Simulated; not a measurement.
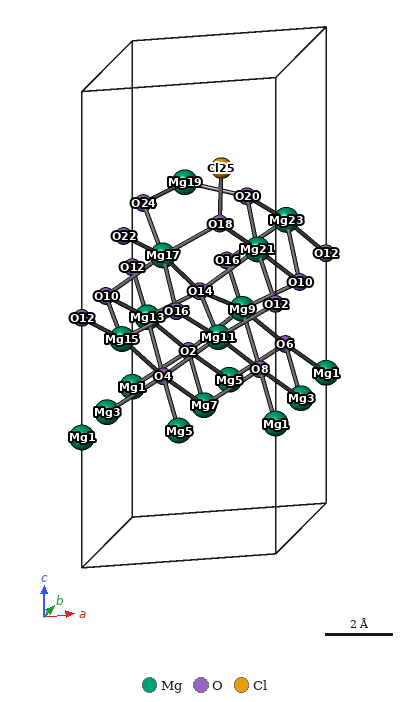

The structure as given in the input (ball-and-stick view of the cell of the calculation, with the vacuum cut short, seen slightly off an axis; atoms are numbered from 1 in the order of the input). An atom can appear more than once, as a periodic image.

Molecular dynamics of Mg$_{12}$ClO$_{12}$ (part 1 of 2)

The run: molecular dynamics of Mg$_{12}$ClO$_{12}$ (slab, 25 atoms in the cell). Method and program: DFT PBE-D3(BJ), scalar-relativistic, plane waves, PAW, PAW set soft_1, spin-polarised.

The structure derives from an entry of the Crystallography Open Database. The input holds or restrains some coordinates. It belongs to a series of runs on one base structure; here: dynamics from the last frame of the run before. Figures and captions count atoms from 1; the log counts them from 0 in places.

**Input file**
```yaml
crystal:
  lattice:
    - [6.008003, 0.0, 0.0]
    - [3.004002, 5.203084, 0.0]
    - [0.0, 0.0, 19.131893]
  atoms:
    - { symbol: Mg, position: [0.0, 0.0, 0.0522687] }
    - { symbol: O, position: [0.3333333, 0.8333333, 0.11637] }
    - { symbol: Mg, position: [0.0, 0.5, 0.0522687] }
    - { symbol: O, position: [0.3333333, 0.3333333, 0.11637] }
    - { symbol: Mg, position: [0.5, 0.0, 0.0522687] }
    - { symbol: O, position: [0.8333333, 0.8333333, 0.11637] }
    - { symbol: Mg, position: [0.5, 0.5, 0.0522687] }
    - { symbol: O, position: [0.8333333, 0.3333333, 0.11637] }
    - { symbol: Mg, position: [0.65320673, 0.66972596, 0.19075316] }
    - { symbol: O, position: [0.99173184, 0.50611789, 0.23997476] }
    - { symbol: Mg, position: [0.65921753, 0.17342405, 0.18554755] }
    - { symbol: O, position: [0.9983527, 0.00440123, 0.24549432] }
    - { symbol: Mg, position: [0.16694944, 0.65685042, 0.18917993] }
    - { symbol: O, position: [0.47962802, 0.49402043, 0.23755835] }
    - { symbol: Mg, position: [0.16731601, 0.1522766, 0.19531] }
    - { symbol: O, position: [0.4855235, 1.00811395, 0.245025] }
    - { symbol: Mg, position: [0.32888704, 0.34027467, 0.31159634] }
    - { symbol: O, position: [0.66625859, 0.17233579, 0.36931365] }
    - { symbol: Mg, position: [0.31466339, 0.83097727, 0.39005607] }
    - { symbol: O, position: [0.6803192, 0.65956548, 0.37316371] }
    - { symbol: Mg, position: [0.81630859, 0.34460708, 0.30993383] }
    - { symbol: O, position: [0.16983247, 0.17333085, 0.36029159] }
    - { symbol: Mg, position: [0.83819879, 0.83220454, 0.31719721] }
    - { symbol: O, position: [0.15084408, 0.63728704, 0.37599323] }
    - { symbol: Cl, position: [0.66936377, 0.19470269, 0.45714919], spin: 1.0 }
magnetization:
  spin_polarized: true
basis:
  ecutwfc: 420.0
kpoints:
  mp_grid: { grid: [2, 2, 1] }
hamiltonian:
  xc: pbe
  dispersion: d3bj
  pseudopotentials: { kind: paw, paw: { folder: soft_1 } }
scf:
  occupations: { method: fermi_dirac, width: 0.02 }
  lower_state_search: "off"
md:
  timestep: 1
  n_steps: 170
  ensemble: nvt_langevin
  temperature: 750.0
  initial_velocities: maxwell_boltzmann
  seed: 853319
  friction: 0.01
  constraints: [{ sites: [0, 1, 2, 3, 4, 5, 6, 7] }]
```

Hardware: 4 threads of Arm Neoverse V1, 24 GiB of memory available, shared host.

Run as:
```bash
dft run input.yaml --threads 4 --pin off --max-ram 10240MiB --backend cpu --events-out ev --progress --plain --runs-dir out
```

**The program's output**
```
Warning: md: disabling space-group detection — thermal motion breaks the input geometry's symmetry, so no spatial operation reduces the k-mesh or symmetrises the density; time reversal is kept, so that k and −k are solved as one point where they differ and the mesh holds both, and exact exchange and, on two spinor components, a DFT+U term hold to it where the run has them: on two components no moment then forms, and a state that bears one, which a typed moment (crystal.atoms[].spin; refused beside efield: under a hybrid functional) reaches, can lie lower, under hf by electronvolts; crystal.symmetry.detect: false (a key that needs symmetry detection or time reversal refuses this as the deck is read) with time_reversal: false beside it drops time reversal too
Engine: dft, aarch64-unknown-linux-gnu
Pseudopotentials: kind: paw
Pseudopotential: Mg, paw, valence charge 10, recommended cutoff 420 eV (normal), [file]
Pseudopotential: O, paw, valence charge 6, recommended cutoff 420 eV (normal), [file]
Pseudopotential: Cl, paw, valence charge 7, recommended cutoff 420 eV (normal), [file]
Functional definition: PBE
  parameter kappa = 0.804
  parameter beta = 0.06672455060314922
  exchange = pbe_x(kappa = kappa, mu = beta*pi^2/3)
  correlation = pbe_c(beta = beta)
Crystal: 25 atoms, lattice volume = 598.066 Å³
Basis set: ecut = 420 eV, 11625 PW (Γ), exchange–correlation on 90×90×256 points (8 copies of the dense FFT grid, shifted against one another)
Bands: 125, of which v1, the nominal top of the filled ones, is band 100 counted from 1 (99 counted from 0)
Symmetry: 1 space group operations
k-points: 4
Non-local potential: Mg, projectors of the file, l = 0: 3, l = 1: 2, l = 2: 1
Non-local potential: O, projectors of the file, l = 0: 2, l = 1: 2, l = 2: 1
Non-local potential: Cl, projectors of the file, l = 0: 2, l = 1: 2, l = 2: 1
PAW form: soft (Blöchl's): semilocal exchange-correlation on the pseudo side does not see the compensation charge
PAW one-centre angular grid: Mg, 110 points (default); XC on 64 Gauss nodes
PAW one-centre angular grid: O, 110 points (default); XC on 64 Gauss nodes
PAW one-centre angular grid: Cl, 110 points (default); XC on 64 Gauss nodes
Initial density: superposition of atomic densities (neutral atoms: chi_scale 0, normalization atom)
Starting moments: Σ|m| = 1 μB on 1 of 25 sites
Initial wavefunctions: pseudopotential atomic-orbital guess
Functional: x = pbe(κ = 0.804, μ = 0.2195149727645171), c = pbe(β = 0.06672455060314922)
SCF iter   1: F=—  HF=-31027.714681 eV  |F-HF|=—  |Δ(HF+E_count)|=         —  Δρ=5.84e-2 (↑5.84e-2 ↓5.80e-2)  dr2=1.53e2  dr2_m=2.38e-1  M=0.001 μB ∫|m|=0.132 μB  β_m=0.30  ethr=3.10e-3  ⟨swp⟩=8.0  Hψ=4400  notcnv=0  defer=109
preconditioner: auto → Resta (q_TF=auto, 2.271 Å⁻¹)  ε∞=2.2  [insulator: Δε(μ)=1.345 eV  Ē_g=12.193 eV  σ=0.020 eV  W_gap=0.79  n_scr=108 (ndim 8)  ℏωp=13.5 eV  f_vac=0.469  D(μ)=20.68/eV (n_scr^D=164)  ε∞_Penn≈2.2  vacuum switching on, ρ_ref=1.1e-2 e/Å³]
spin=Collinear: Resta preconditioning applied to the charge; magnetization (m = ρ↑ − ρ↓) channel mixes plain (no charge-response kernel on spin).
SCF iter   2: F=—  HF=-31004.360017 eV  |F-HF|=—  |Δ(HF+E_count)|=    2.34e1  Δρ=4.06e-2 (↑4.00e-2 ↓4.06e-2)  dr2=3.13e2  dr2_m=2.02e-1  M=1.151 μB ∫|m|=1.487 μB  β_m=1.00  ethr=3.10e-3  ⟨swp⟩=4.2  Hψ=1971  notcnv=0  defer=141
preconditioner: auto → LDOS  [metal: Δε(μ)=0.019 eV  Ē_g=12.388 eV  σ=0.020 eV  W_gap=0.23  n_scr=108 (ndim 8)  ℏωp=15.4 eV  f_vac=0.474  D(μ)=13.44/eV (n_scr^D=66)]
spin=Collinear: LDOS preconditioning applied to the charge; magnetization (m = ρ↑ − ρ↓) channel mixes plain (no charge-response kernel on spin).
SCF iter   3: F=—  HF=-31000.679127 eV  |F-HF|=—  |Δ(HF+E_count)|=    3.68e0  Δρ=2.55e-2 (↑2.55e-2 ↓2.50e-2)  dr2=4.30e1  dr2_m=1.12e-1  M=0.725 μB ∫|m|=0.801 μB  β_m=0.30  ethr=3.10e-3  ⟨swp⟩=3.6  Hψ=1634  notcnv=0  defer=123
SCF iter   4: F=—  HF=-30996.845890 eV  |F-HF|=—  |Δ(HF+E_count)|=    3.83e0  Δρ=1.75e-2 (↑1.66e-2 ↓1.75e-2)  dr2=9.22e0  dr2_m=2.58e-1  M=0.005 μB ∫|m|=0.246 μB  β_m=0.30  ethr=3.10e-3  ⟨swp⟩=3.0  Hψ=1583  notcnv=0  defer=136
SCF iter   5: F=—  HF=-30996.125816 eV  |F-HF|=—  |Δ(HF+E_count)|=   7.20e-1  Δρ=1.05e-2 (↑1.05e-2 ↓9.60e-3)  dr2=5.68e0  dr2_m=1.00e-1  M=0.055 μB ∫|m|=0.370 μB  β_m=0.30  ethr=3.10e-3  ⟨swp⟩=2.0  Hψ=1186  notcnv=0  defer=136
SCF iter   6: F=—  HF=-30995.701627 eV  |F-HF|=—  |Δ(HF+E_count)|=   4.24e-1  Δρ=7.50e-3 (↑7.50e-3 ↓7.27e-3)  dr2=2.10e0  dr2_m=4.10e-2  M=0.138 μB ∫|m|=0.497 μB  β_m=0.30  ethr=2.85e-3  ⟨swp⟩=2.0  Hψ=927  notcnv=0  defer=136
SCF iter   7: F=—  HF=-30995.676733 eV  |F-HF|=—  |Δ(HF+E_count)|=   2.49e-2  Δρ=5.45e-3 (↑5.45e-3 ↓3.97e-3)  dr2=1.65e0  dr2_m=5.40e-2  M=-0.125 μB ∫|m|=0.572 μB  β_m=0.30  ethr=1.06e-3  ⟨swp⟩=3.2  Hψ=1170  notcnv=0  defer=130
SCF iter   8: F=—  HF=-30995.939728 eV  |F-HF|=—  |Δ(HF+E_count)|=   2.63e-1  Δρ=1.64e-2 (↑1.64e-2 ↓1.55e-2)  dr2=3.09e1  dr2_m=5.03e-2  M=-0.062 μB ∫|m|=0.142 μB  β_m=0.30  ethr=8.27e-4  ⟨swp⟩=2.0  Hψ=902  notcnv=0  defer=130
Mixer restart at iter 8: flushing history
spin-set hold released at iteration 8 (site moments contracting): the magnetisation degrees of freedom join the quasi-Newton model from the next iteration; the mixer history was flushed
SCF iter   9: F=—  HF=-30995.651417 eV  |F-HF|=—  |Δ(HF+E_count)|=   2.88e-1  Δρ=9.05e-3 (↑4.27e-3 ↓9.05e-3)  dr2=1.37e0  dr2_m=1.86e-1  M=-0.803 μB ∫|m|=0.861 μB  β_m=0.27  ethr=8.27e-4  ⟨swp⟩=2.0  Hψ=1198  notcnv=0  defer=130
SCF iter  10: F=—  HF=-30995.709105 eV  |F-HF|=—  |Δ(HF+E_count)|=   5.77e-2  Δρ=1.03e-2 (↑6.06e-3 ↓1.03e-2)  dr2=1.13e0  dr2_m=3.27e-1  M=-1.412 μB ∫|m|=1.430 μB  β_m=0.23  ethr=6.89e-4  ⟨swp⟩=1.0  Hψ=870  notcnv=0  defer=130
SCF iter  11: F=—  HF=-30995.862444 eV  |F-HF|=—  |Δ(HF+E_count)|=   1.53e-1  Δρ=9.05e-3 (↑9.05e-3 ↓8.61e-3)  dr2=9.49e-2  dr2_m=4.08e-1  M=-2.220 μB ∫|m|=2.231 μB  β_m=0.83  ethr=5.66e-4  ⟨swp⟩=1.4  Hψ=873  notcnv=0  defer=130
SCF iter  12: F=—  HF=-30996.104000 eV  |F-HF|=—  |Δ(HF+E_count)|=   2.42e-1  Δρ=6.89e-3 (↑6.89e-3 ↓3.30e-3)  dr2=2.39e-1  dr2_m=1.30e-1  M=-2.500 μB ∫|m|=2.574 μB  β_m=0.92  ethr=4.77e-5  ⟨swp⟩=3.0  Hψ=1412  notcnv=0  defer=130
SCF iter  13: F=—  HF=-30996.162525 eV  |F-HF|=—  |Δ(HF+E_count)|=   5.85e-2  Δρ=4.30e-3 (↑4.30e-3 ↓3.06e-3)  dr2=8.84e-1  dr2_m=2.55e-2  M=-2.500 μB ∫|m|=2.750 μB  β_m=0.96  ethr=4.77e-5  ⟨swp⟩=3.1  Hψ=1641  notcnv=0  defer=135  recentre
SCF iter  14: F=—  HF=-30996.198629 eV  |F-HF|=—  |Δ(HF+E_count)|=   3.61e-2  Δρ=4.87e-3 (↑4.87e-3 ↓2.93e-3)  dr2=1.58e0  dr2_m=1.42e-2  M=-2.500 μB ∫|m|=2.703 μB  β_m=0.98  ethr=4.77e-5  ⟨swp⟩=3.0  Hψ=1290  notcnv=0  defer=135
SCF iter  15: F=—  HF=-30996.199151 eV  |F-HF|=—  |Δ(HF+E_count)|=   5.22e-4  Δρ=4.73e-3 (↑4.73e-3 ↓3.12e-3)  dr2=1.72e0  dr2_m=7.15e-3  M=-2.500 μB ∫|m|=2.682 μB  β_m=0.99  ethr=4.77e-5  ⟨swp⟩=2.2  Hψ=1103  notcnv=0  defer=135
SCF iter  16: F=—  HF=-30996.180106 eV  |F-HF|=—  |Δ(HF+E_count)|=   1.90e-2  Δρ=4.05e-3 (↑4.05e-3 ↓3.68e-3)  dr2=1.52e0  dr2_m=6.14e-3  M=-2.500 μB ∫|m|=2.681 μB  β_m=0.67  ethr=4.77e-5  ⟨swp⟩=2.0  Hψ=1105  notcnv=0  defer=135
SCF iter  17: F=—  HF=-30996.148635 eV  |F-HF|=—  |Δ(HF+E_count)|=   3.15e-2  Δρ=3.90e-3 (↑2.64e-3 ↓3.90e-3)  dr2=1.40e0  dr2_m=1.27e-2  M=-2.499 μB ∫|m|=2.650 μB  β_m=0.26  ethr=4.77e-5  ⟨swp⟩=2.8  Hψ=1329  notcnv=0  defer=135
SCF iter  18: F=—  HF=-30996.133405 eV  |F-HF|=—  |Δ(HF+E_count)|=   1.52e-2  Δρ=3.96e-3 (↑3.96e-3 ↓2.00e-3)  dr2=2.23e-1  dr2_m=3.42e-2  M=-2.463 μB ∫|m|=2.600 μB  β_m=0.72  ethr=4.77e-5  ⟨swp⟩=2.4  Hψ=1203  notcnv=0  defer=135
SCF iter  19: F=—  HF=-30996.148126 eV  |F-HF|=—  |Δ(HF+E_count)|=   1.47e-2  Δρ=1.29e-3 (↑1.29e-3 ↓8.00e-4)  dr2=1.68e-2  dr2_m=4.58e-3  M=-2.499 μB ∫|m|=2.645 μB  β_m=0.86  ethr=4.77e-5  ⟨swp⟩=3.1  Hψ=1457  notcnv=0  defer=149
SCF iter  20: F=—  HF=-30996.154416 eV  |F-HF|=—  |Δ(HF+E_count)|=   6.29e-3  Δρ=7.14e-4 (↑7.14e-4 ↓2.02e-4)  dr2=1.34e-2  dr2_m=7.13e-4  M=-2.500 μB ∫|m|=2.651 μB  β_m=0.83  ethr=8.42e-6  ⟨swp⟩=2.0  Hψ=1297  notcnv=0  defer=149
SCF iter  21: F=—  HF=-30996.154242 eV  |F-HF|=—  |Δ(HF+E_count)|=   1.74e-4  Δρ=4.85e-4 (↑4.85e-4 ↓9.29e-5)  dr2=6.89e-3  dr2_m=3.13e-4  M=-2.500 μB ∫|m|=2.652 μB  β_m=0.91  ethr=6.72e-6  ⟨swp⟩=1.5  Hψ=896  notcnv=0  defer=149
SCF iter  22: F=—  HF=-30996.154038 eV  |F-HF|=—  |Δ(HF+E_count)|=   2.04e-4  Δρ=1.53e-4 (↑1.53e-4 ↓6.06e-5)  dr2=7.23e-4  dr2_m=2.99e-5  M=-2.500 μB ∫|m|=2.654 μB  β_m=0.93  ethr=3.46e-6  ⟨swp⟩=1.5  Hψ=909  notcnv=0  defer=149
SCF iter  23: F=—  HF=-30996.154038 eV  |F-HF|=—  |Δ(HF+E_count)|=   5.92e-8  Δρ=8.58e-5 (↑8.58e-5 ↓4.62e-5)  dr2=1.01e-4  dr2_m=1.38e-5  M=-2.500 μB ∫|m|=2.656 μB  β_m=0.87  ethr=3.63e-7  ⟨swp⟩=2.0  Hψ=1248  notcnv=0  defer=149
SCF iter  24: F=—  HF=-30996.154058 eV  |F-HF|=—  |Δ(HF+E_count)|=   1.94e-5  Δρ=6.94e-5 (↑6.94e-5 ↓2.07e-5)  dr2=8.86e-5  dr2_m=7.70e-6  M=-2.500 μB ∫|m|=2.656 μB  β_m=0.93  ethr=5.08e-8  ⟨swp⟩=2.0  Hψ=1241  notcnv=0  defer=149
SCF iter  25: F=—  HF=-30996.154386 eV  |F-HF|=—  |Δ(HF+E_count)|=   3.28e-4  Δρ=5.03e-5 (↑5.03e-5 ↓2.66e-5)  dr2=4.97e-5  dr2_m=3.80e-6  M=-2.500 μB ∫|m|=2.657 μB  β_m=0.86  ethr=4.45e-8  ⟨swp⟩=2.0  Hψ=1196  notcnv=0  defer=149
SCF iter  26: F=—  HF=-30996.154392 eV  |F-HF|=—  |Δ(HF+E_count)|=   5.76e-6  Δρ=3.07e-5 (↑3.07e-5 ↓1.14e-5)  dr2=4.60e-6  dr2_m=2.08e-6  M=-2.500 μB ∫|m|=2.658 μB  β_m=0.93  ethr=2.50e-8  ⟨swp⟩=2.1  Hψ=1174  notcnv=0  defer=149
[...]
  greatest PAW one-centre occupation: 1.000 electrons in one spin orbital (limit 2), on the Mg atom at site 18 (counted from 0), in its partial waves of l = 1
md step     0: t =     0.00 fs  T =   750.0 K  F+E_penalty+E_count = -30996.15439680 eV  E_kin = 1.648065 eV  (33 SCF iters)
Initial density: handed on by an earlier stage of this run
Starting moments: Σ|m| = 1 μB on 1 of 25 sites; this step starts from the density that it was given
Initial wavefunctions: those handed on with the density
preconditioner: auto → LDOS  [metal: Δε(μ)=0.037 eV  Ē_g=12.303 eV  σ=0.020 eV  W_gap=0.43  n_scr=108 (ndim 8)  ℏωp=15.4 eV  f_vac=0.476  D(μ)=6.73/eV (n_scr^D=38)]
spin=Collinear: LDOS preconditioning applied to the charge; magnetization (m = ρ↑ − ρ↓) channel mixes plain (no charge-response kernel on spin).
md step     1: t =     1.00 fs  T =   775.3 K  F+E_penalty+E_count = -30996.16730989 eV  E_kin = 1.703614 eV  (15 SCF iters)
[... from here on the SCF iterations and repeated set-up lines of each step are left out, up to the last step ...]
md step     2: t =     2.00 fs  T =   732.2 K  F+E_penalty+E_count = -30996.17516775 eV  E_kin = 1.608978 eV  (16 SCF iters)
md step     3: t =     3.00 fs  T =   734.6 K  F+E_penalty+E_count = -30996.17388786 eV  E_kin = 1.614237 eV  (16 SCF iters)
md step     4: t =     4.00 fs  T =   715.8 K  F+E_penalty+E_count = -30996.16105541 eV  E_kin = 1.572883 eV  (14 SCF iters)
md step     5: t =     5.00 fs  T =   707.7 K  F+E_penalty+E_count = -30996.13717142 eV  E_kin = 1.555069 eV  (14 SCF iters)
md step     6: t =     6.00 fs  T =   709.8 K  F+E_penalty+E_count = -30996.10522378 eV  E_kin = 1.559747 eV  (14 SCF iters)
md step     7: t =     7.00 fs  T =   702.1 K  F+E_penalty+E_count = -30996.06318359 eV  E_kin = 1.542852 eV  (13 SCF iters)
md step     8: t =     8.00 fs  T =   669.4 K  F+E_penalty+E_count = -30996.01608946 eV  E_kin = 1.470992 eV  (15 SCF iters)
md step     9: t =     9.00 fs  T =   677.9 K  F+E_penalty+E_count = -30995.97014114 eV  E_kin = 1.489668 eV  (15 SCF iters)
md step    10: t =    10.00 fs  T =   699.0 K  F+E_penalty+E_count = -30995.92364172 eV  E_kin = 1.535972 eV  (16 SCF iters)
md step    11: t =    11.00 fs  T =   687.3 K  F+E_penalty+E_count = -30995.87409912 eV  E_kin = 1.510315 eV  (15 SCF iters)
md step    12: t =    12.00 fs  T =   659.4 K  F+E_penalty+E_count = -30995.82485668 eV  E_kin = 1.449026 eV  (16 SCF iters)
md step    13: t =    13.00 fs  T =   613.0 K  F+E_penalty+E_count = -30995.78469997 eV  E_kin = 1.347076 eV  (16 SCF iters)
md step    14: t =    14.00 fs  T =   620.6 K  F+E_penalty+E_count = -30995.75241035 eV  E_kin = 1.363689 eV  (16 SCF iters)
md step    15: t =    15.00 fs  T =   600.1 K  F+E_penalty+E_count = -30995.72346237 eV  E_kin = 1.318728 eV  (18 SCF iters)
md step    16: t =    16.00 fs  T =   592.0 K  F+E_penalty+E_count = -30995.69582220 eV  E_kin = 1.300922 eV  (19 SCF iters)
md step    17: t =    17.00 fs  T =   570.3 K  F+E_penalty+E_count = -30995.67180121 eV  E_kin = 1.253214 eV  (19 SCF iters)
md step    18: t =    18.00 fs  T =   640.1 K  F+E_penalty+E_count = -30995.65237380 eV  E_kin = 1.406469 eV  (19 SCF iters)
md step    19: t =    19.00 fs  T =   648.0 K  F+E_penalty+E_count = -30995.62832627 eV  E_kin = 1.423821 eV  (19 SCF iters)
md step    20: t =    20.00 fs  T =   605.1 K  F+E_penalty+E_count = -30995.60047733 eV  E_kin = 1.329745 eV  (21 SCF iters)
md step    21: t =    21.00 fs  T =   618.5 K  F+E_penalty+E_count = -30995.57110151 eV  E_kin = 1.359020 eV  (21 SCF iters)
md step    22: t =    22.00 fs  T =   617.3 K  F+E_penalty+E_count = -30995.53759272 eV  E_kin = 1.356545 eV  (22 SCF iters)
md step    23: t =    23.00 fs  T =   555.7 K  F+E_penalty+E_count = -30995.50501834 eV  E_kin = 1.221095 eV  (17 SCF iters)
md step    24: t =    24.00 fs  T =   534.9 K  F+E_penalty+E_count = -30995.47592667 eV  E_kin = 1.175356 eV  (18 SCF iters)
md step    25: t =    25.00 fs  T =   567.4 K  F+E_penalty+E_count = -30995.45170831 eV  E_kin = 1.246923 eV  (17 SCF iters)
md step    26: t =    26.00 fs  T =   570.7 K  F+E_penalty+E_count = -30995.43155949 eV  E_kin = 1.253963 eV  (15 SCF iters)
md step    27: t =    27.00 fs  T =   546.2 K  F+E_penalty+E_count = -30995.41594337 eV  E_kin = 1.200320 eV  (16 SCF iters)
md step    28: t =    28.00 fs  T =   573.0 K  F+E_penalty+E_count = -30995.41023351 eV  E_kin = 1.259115 eV  (20 SCF iters)
md step    29: t =    29.00 fs  T =   540.4 K  F+E_penalty+E_count = -30995.41120580 eV  E_kin = 1.187570 eV  (18 SCF iters)
md step    30: t =    30.00 fs  T =   552.8 K  F+E_penalty+E_count = -30995.41809234 eV  E_kin = 1.214810 eV  (18 SCF iters)
md step    31: t =    31.00 fs  T =   538.6 K  F+E_penalty+E_count = -30995.43238649 eV  E_kin = 1.183445 eV  (19 SCF iters)
md step    32: t =    32.00 fs  T =   528.7 K  F+E_penalty+E_count = -30995.45495521 eV  E_kin = 1.161824 eV  (21 SCF iters)
md step    33: t =    33.00 fs  T =   544.3 K  F+E_penalty+E_count = -30995.48297037 eV  E_kin = 1.196128 eV  (21 SCF iters)
md step    34: t =    34.00 fs  T =   570.9 K  F+E_penalty+E_count = -30995.50760614 eV  E_kin = 1.254416 eV  (19 SCF iters)
md step    35: t =    35.00 fs  T =   597.2 K  F+E_penalty+E_count = -30995.53094434 eV  E_kin = 1.312392 eV  (19 SCF iters)
md step    36: t =    36.00 fs  T =   594.5 K  F+E_penalty+E_count = -30995.55852605 eV  E_kin = 1.306312 eV  (18 SCF iters)
md step    37: t =    37.00 fs  T =   636.6 K  F+E_penalty+E_count = -30995.58595271 eV  E_kin = 1.398775 eV  (18 SCF iters)
md step    38: t =    38.00 fs  T =   643.1 K  F+E_penalty+E_count = -30995.60967707 eV  E_kin = 1.413121 eV  (19 SCF iters)
md step    39: t =    39.00 fs  T =   634.7 K  F+E_penalty+E_count = -30995.63018801 eV  E_kin = 1.394800 eV  (17 SCF iters)
```

The PBE-D3(BJ) dynamics run behind this (25 atoms in its input) took 42 min of wall time on 4 threads of Arm Neoverse V1. The machine was shared with other jobs. The program was a development build.
